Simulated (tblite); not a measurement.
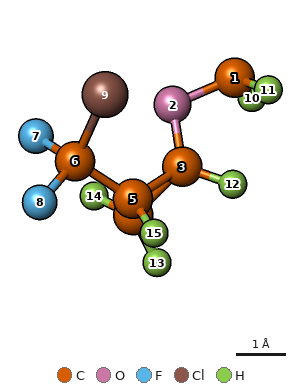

This is the input geometry for a relaxation of C$_{5}$H$_{6}$ClF$_{2}$O (multiplicity 2). A ball-and-stick model, seen from a free direction.

All numbers below come from tblite 0.8.0, GFN2-xTB geometry optimisation, gas phase.

```xyz
15

C     2.0208    1.4016   -1.0649
O     0.7987    0.6954   -1.1419
C     0.6605   -0.0141    0.0527
C     0.0977   -1.4119   -0.2031
C    -0.6844   -0.4067    0.5896
C    -1.9644    0.1328   -0.0206
F    -2.0908   -0.1948   -1.3653
F    -3.0426   -0.3518    0.7179
Cl   -1.9213    1.9015    0.0921
H     2.8273    0.6947   -1.3220
H     2.1446    1.8320   -0.0371
H     1.4463    0.0810    0.8298
H     0.6496   -2.2058    0.3823
H    -0.2242   -1.6599   -1.2337
H    -0.7221   -0.4862    1.6910
```

Predict the outcome.

Answer. After 98 geometry steps the energy has fallen by 110.2 kJ/mol. The atom that moves furthest after the best rigid fit is H10 (1.62 Å). Largest moves by element: H 1.62 Å, O 0.53 Å, F 0.48 Å, C 0.42 Å, Cl 0.39 Å. Near-neighbour distances that change, for instance: C4–H13 1.130 → 1.078 Å, C6–F7 1.390 → 1.339 Å, C1–O2 1.414 → 1.363 Å, C1–H11 1.121 → 1.075 Å. Bond angles that change, for instance: C1–O2–C3 107.0° → 117.0°, H10–C1–H11 112.3° → 122.0°, O2–C1–H11 109.7° → 119.3°. Among other motions, torsion angles change about O2–C3 by about 45°.

History of the run:

| step | E − E(0), kJ/mol |
| --- | --- |
| 0 | 0.00 |
| 1 | -27.73 |
| 2 | -43.47 |
| 3 | -48.48 |
| 4 | -53.75 |
| 5 | -56.41 |
| 6 | -60.16 |
| 7 | -63.10 |
| 8 | -66.76 |
| 9 | -70.29 |
| 10 | -73.85 |
| 15 | -84.90 |
| 19 | -89.27 |
| 24 | -96.94 |
| 29 | -101.81 |
| 33 | -105.85 |
| 38 | -107.84 |
| 42 | -108.38 |
| 47 | -108.83 |
| 52 | -109.10 |
| 56 | -109.20 |
| 61 | -109.32 |
| 66 | -109.40 |
| 70 | -109.44 |
| 75 | -109.54 |
| 79 | -109.62 |
| 84 | -109.82 |
| 89 | -110.09 |
| 93 | -110.18 |
| 98 | -110.23 |

The structure at the end:

```xyz
15

C     1.6603    1.5125   -0.9276
O     1.0998    0.2756   -1.0462
C     0.8167   -0.3966    0.1219
C     0.0418   -1.6674    0.0094
C    -0.6196   -0.4572    0.6193
C    -1.7001    0.2596   -0.1337
F    -1.7171   -0.0173   -1.4436
F    -2.9199   -0.0933    0.3288
Cl   -1.5546    2.0411    0.0585
H     1.9512    1.9392   -1.8650
H     2.1368    1.7888   -0.0042
H     1.5822   -0.3048    0.8901
H     0.2895   -2.4942    0.6553
H    -0.2770   -1.9472   -0.9828
H    -0.7942   -0.4311    1.6865
```

After the run, drawn alike:

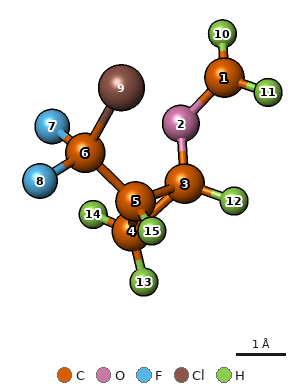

Cost: the GFN2-xTB geometry optimisation behind this (15 atoms in its input) took 2.2 s (wall time) on one thread of AMD EPYC, with a peak memory of 0.18 GiB. The host was shared with other jobs.
